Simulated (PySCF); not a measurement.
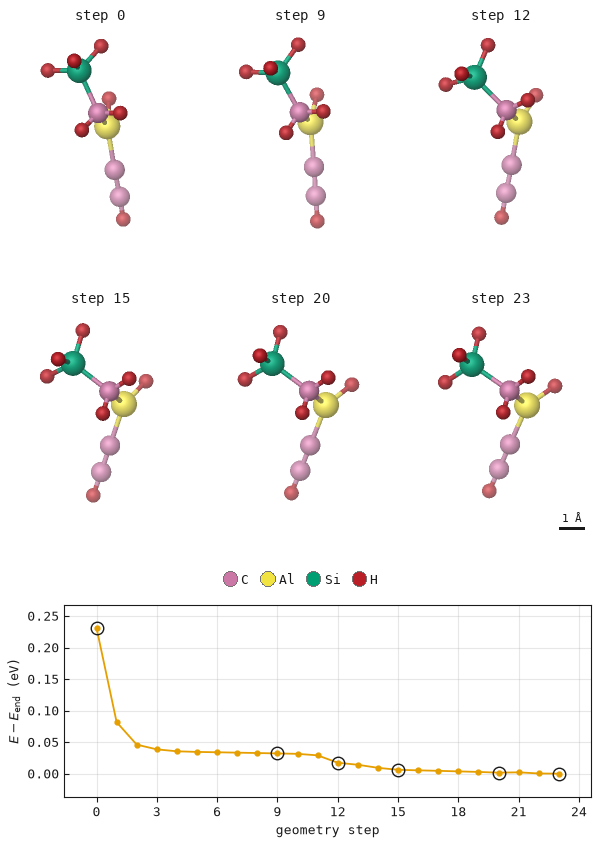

Frames of a relaxation of C$_{3}$H$_{7}$AlSi, marked on the history of the run. The picture is a ball-and-stick view, seen from a free direction.

The start comes from GFN2-xTB. Its atoms were then displaced at random by about 0.01 Å.

Theory: PBE0-D3(BJ)/def2-SVP geometry optimisation, gas phase in PySCF 2.14.0, density-fitted response routines. 

What happens along the run?

Answer. An H atom moves most after the best rigid fit: 1.95 Å. By element the largest moves are H 1.95 Å, C 0.97 Å, Al 0.85 Å, Si 0.58 Å. Among the contacts that change: C–H 1.023 → 1.076 Å, H–Si 1.456 → 1.497 Å, Al–C 1.953 → 1.916 Å, C–Si 1.907 → 1.878 Å. Bond angles that change, for instance: C–Al–C 129.7° → 118.7°, C–Al–H 113.0° → 119.0°, C–Al–H 117.3° → 122.3°. Among other motions, groups turn about Al–C by about 75°. Over 23 geometry steps the energy falls by 0.231 eV. The run took 2.6 min on 1 thread of Arm Neoverse N1 (shared host). From step 0 to 9: an H atom moves most (0.46 Å), energy −0.199 eV. From step 9 to 12: an H atom moves most (0.69 Å), energy −0.015 eV. From step 12 to 15: H atoms move most (0.40 Å), energy −0.011 eV. From step 15 to 20: H atoms move most (0.26 Å), energy −0.005 eV. From step 20 to 23: an H atom moves most (0.14 Å), energy −0.002 eV.
